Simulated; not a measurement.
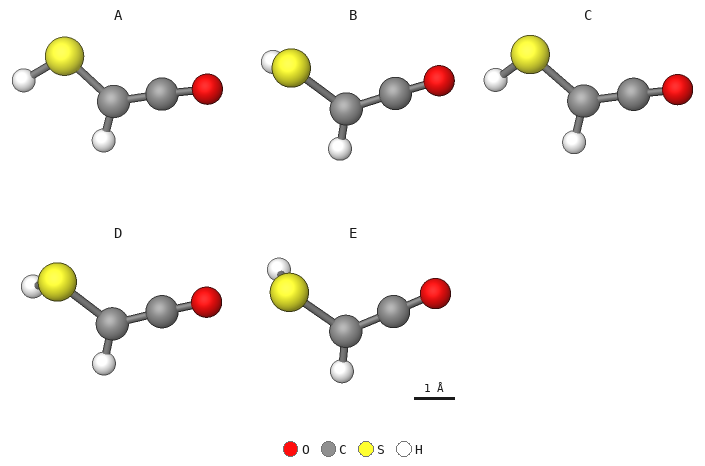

5 geometries from one relaxation of C₂H₂OS, in shuffled order. Style: ball-and-stick. Shown at a tilt.

The run prepares an end point of a later path (hydrogen shift) calculation, from a guessed geometry.

Theory: RKS B3LYP-D4/6-31G*. Set-up: no spin polarisation; force threshold 0.02 eV/Å; at most 50 steps.

### Put them in the order of the run, from the start to the converged end.

A, C, D, B, E. They are steps 0, 2, 4, 5, 11, at +0.553 eV, +0.298 eV, +0.120 eV, +0.052 eV relative to the last. The largest move after the best rigid fit is that of an H atom, 0.92 Å. Largest moves by element: H 0.92 Å, S 0.62 Å, O 0.44 Å, C 0.32 Å. Near-neighbour distances that change, for instance: C–S 1.685 → 1.778 Å, C–O 1.212 → 1.168 Å, H–S 1.329 → 1.358 Å, C–C 1.298 → 1.322 Å. Bond angles that change, for instance: C–C–S 123.0° → 117.7°, S–C–H 118.8° → 122.1°, C–S–H 101.6° → 99.2°. Groups turn about C–S by about 80°. After 10 accepted moves (11 points after the start) the energy has fallen by 0.553 eV. Largest force component: 4.4 eV/Å at the start, 0.016 eV/Å at the end. The line search rejected the trial step at point 7 of the run.

Run time: the B3LYP-D4/6-31G* relaxation behind this (6 atoms in its input) took 31 s on one thread of Arm Neoverse V1. Launch command: `dft run input.yaml --threads 1 --pin off --max-ram 2048MiB --backend cpu --events-out ev --progress --plain --runs-dir out`. The host was shared, so the time is rough. The program was a development build.
